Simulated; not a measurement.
## Electronic structure of FH₄OPSi (SMILES F[SiH2]OP) in real space

Input

```
crystal:
  periodic: [false, false, false]
  atoms:
    - {symbol: F, position_ang: [-1.393408, 1.404659, -1.085982]}
    - {symbol: Si, position_ang: [-0.399604, 1.208781, 0.143789]}
    - {symbol: O, position_ang: [-0.111171, -0.380413, 0.368611]}
    - {symbol: P, position_ang: [0.944425, -1.379098, -0.418851]}
    - {symbol: H, position_ang: [0.851261, 1.925507, -0.187731]}
    - {symbol: H, position_ang: [-1.074029, 1.702990, 1.358060]}
    - {symbol: H, position_ang: [1.269939, -2.214816, 0.686144]}
    - {symbol: H, position_ang: [0.004787, -2.324811, -0.919841]}
basis:
  gaussian: {orbitals: def2-TZVPP}
hamiltonian: {xc: pbe0, dispersion: d4}
output: {orbitals: {seedname: orbitals}}
```

Run with:

```sh
dft run in.yaml --threads 2 --pin off --events-out ev --progress --plain --max-ram 4352MiB
```

Geometry: PBE0-D4/def2-TZVP.

These are results of RKS PBE0-D4/def2-TZVPP, not measurements.

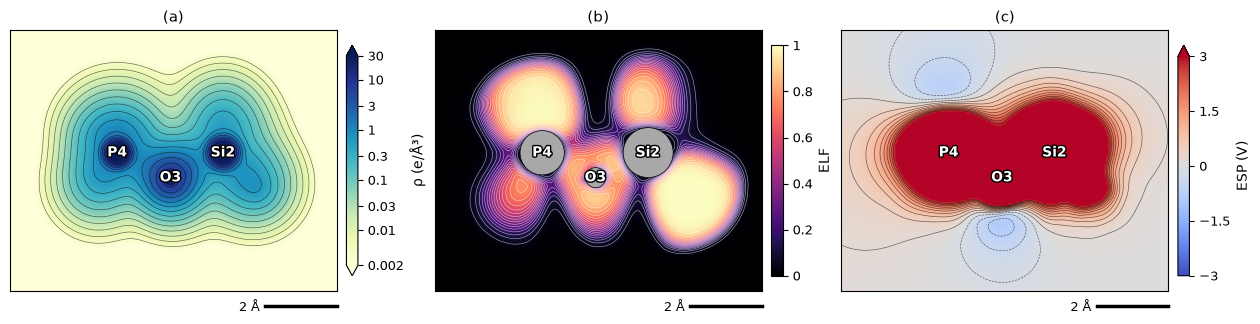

Figure 1. (a) total electron density; (b) ELF; (c) electrostatic potential on the plane of atoms Si2, O3 and P4. Grey discs cover the atomic cores in the ELF map.

Q: Describe what can be read from this map.

A: Atoms in the plane: Si, O and P. Si–O (1.63 Å): ρ is about 1.2 e/Å³ halfway; the ELF peaks at about 0.85 between the atoms: a polar covalent bond. P–O (1.65 Å): ρ at the midpoint is about 1.3 e/Å³; the ELF peaks at about 0.85 between the atoms, as expected for a polar covalent bond. The ELF also peaks beside O3 and P4, away from the bonds: lone-pair regions. In this plane, outside the dense part of the molecule, the potential is most negative (−0.9 V) near O3.

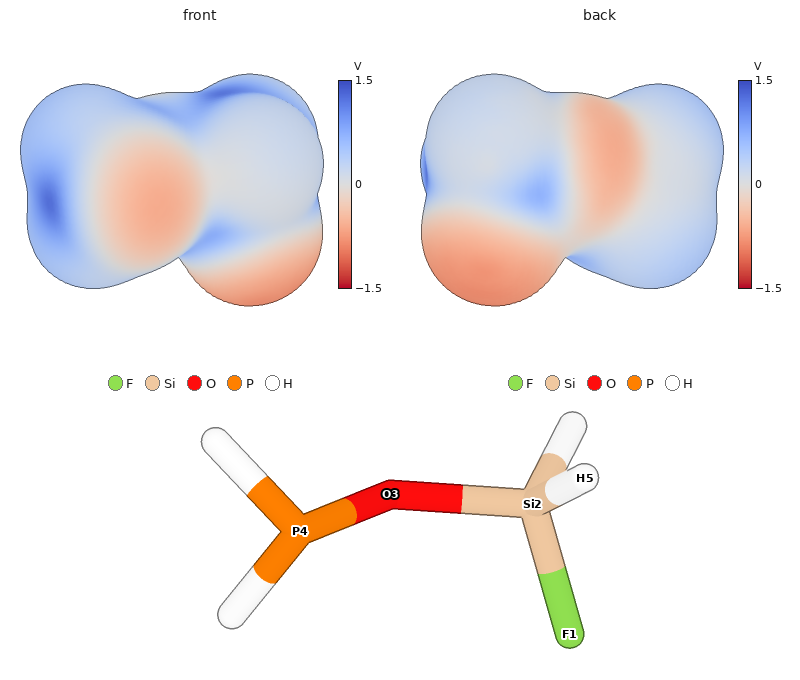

Figure 2. The molecular electrostatic potential painted on the density surface at 0.001 e/bohr³, seen from the front and from behind; red is negative and blue positive. The bare structure is drawn below in the same view.

Q: Where is the surface potential most negative and most positive?

A: The most negative region (about −0.8 V) lies over F1, the most positive (about +1.1 V) over Si2 and P4.

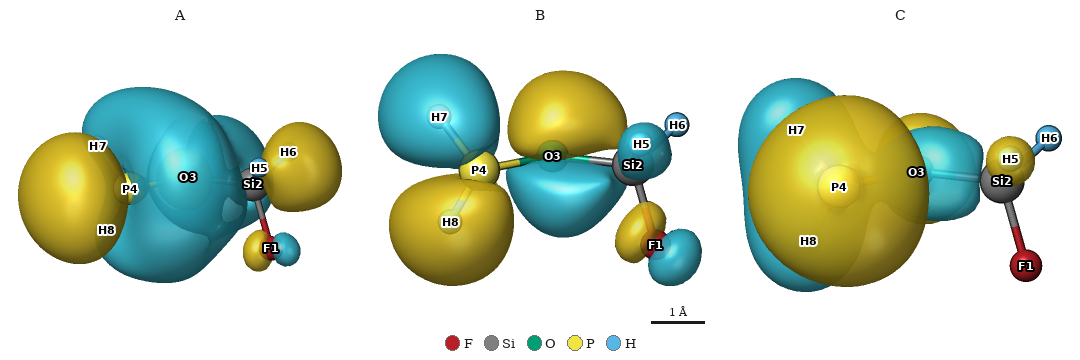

Figure 3. Three frontier orbitals at ±0.06 Å⁻³ᐟ² (yellow and cyan are the two phases), in no order.

Q: Order the three orbitals by energy and name them.

A: B is the HOMO−1 (−9.53 eV). By Hirshfeld shares it lies mainly on O3 (about 40 %), P4 (about 25 %), H7 (about 15 %) and H8 (about 15 %). C is the HOMO (−7.47 eV). It lies mainly on P4 (about 65 %), O3 (about 15 %), H8 (about 5 %) and H7 (about 5 %). A is the LUMO (−0.52 eV). By Hirshfeld shares it lies mainly on P4 (about 55 %), Si2 (about 15 %) and O3 (about 10 %).

Q: What is the HOMO–LUMO gap?

A: 6.95 eV between the orbital energies.

Cost: a run of the PBE0-D4/def2-TZVPP single point behind this (8 atoms in its input) needed 3 s of wall time on 2 threads of Arm Neoverse V1. The host was shared, and the program was a development build.
